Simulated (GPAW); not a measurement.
Two runs on CaSe (honeycomb monolayer).

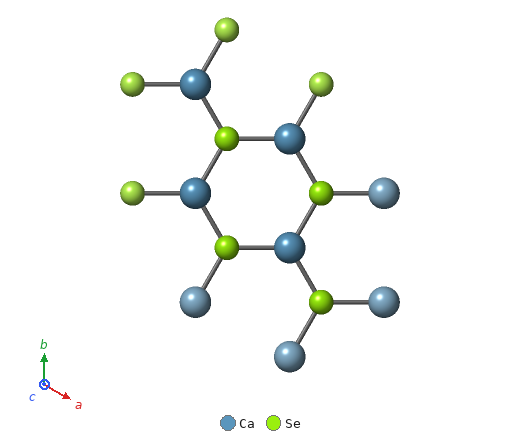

The structure (calcium blue, selenium green). 2×2×1 cells are drawn. Some periodic images of atoms are drawn too.

The cell holds 2 atoms: 1 Ca and 1 Se. Cell: a = 4.683 Å, b = 4.683 Å, c = 11.400 Å, α = 90.0°, β = 90.0°, γ = 120.0°. Vacuum lies along c.

```xyz
2
Lattice="4.6831 0.0000 0.0000 -2.3416 4.0557 0.0000 0.0000 0.0000 11.4000" Properties=species:S:1:pos:R:3
Ca    0.0000    2.7038    5.6868
Se    2.3416    1.3519    5.7135
```

The structure was relaxed with LDA. The runs that relaxed it are not among those shown.

The first (GPAW, one-shot HSE06 on LDA, PAW, 6×6×1 mesh, static) moved the gap on the mesh from 2.99 eV to 4.01 eV.

**Question.** What gap does the second give (GPAW, G0W0 on LDA, PAW, 6×6×1 mesh, 163 bands, screening to 48 eV, full frequency, Hilbert transform)?

5.39 eV, that is +1.37 eV from the first. The hybrid holds a fixed share of exchange, while G0W0 computes the screening of this system.

These stock PAW sets were not made for GW; the filled d or f shell of Se lies in the frozen core, which bears on start and correction.

In the G0W0 run levels were corrected at 2 k points alone, so a gap called «on the mesh» is the least over those, and an edge elsewhere would be missed.

Measured cost of this study's runs, whether or not they are used above (GPAW, CaSe, 2 atoms, cutoff 450 eV), on shared hosts:

| run | level | k-mesh | bands | screening cutoff | frequencies | hardware | wall time |
| --- | --- | --- | --- | --- | --- | --- | --- |
| SCF | LDA | 9×9×1 | – | – | – | 8 MPI ranks of Arm Neoverse V1 | 16 s |
| states at fixed density | LDA | 6×6×1 | 361 | – | – | 7 MPI ranks of Arm Neoverse V1 | 2.2 min |
| G0W0 | LDA | 6×6×1 | 163 | 48 eV | full frequency | 8 MPI ranks of Arm Neoverse V1 | 43 s |
| hybrid levels | HSE06 on LDA | 6×6×1 | – | – | – | 8 MPI ranks of Arm Neoverse V1 | 3.2 s |

Each time is that of one step. Some steps read the files of earlier runs, which need not all be listed here.

[Paths, hosts, dates, memory and timing lines, banners, echoed tables and standing remarks are left out of the program output.]

[Logs are printed without paths, hosts, clocks, repeated set-up lines and the standing remarks that a program may print on its own settings, such as how far it seeks lower states.]

[Runs of the session that timed out or met a known fault of the program may be left out.]

[Hosts, paths, dates, database ids (printed as entryN), source tags and the programs' standing remarks are cut or masked in the printed files.]
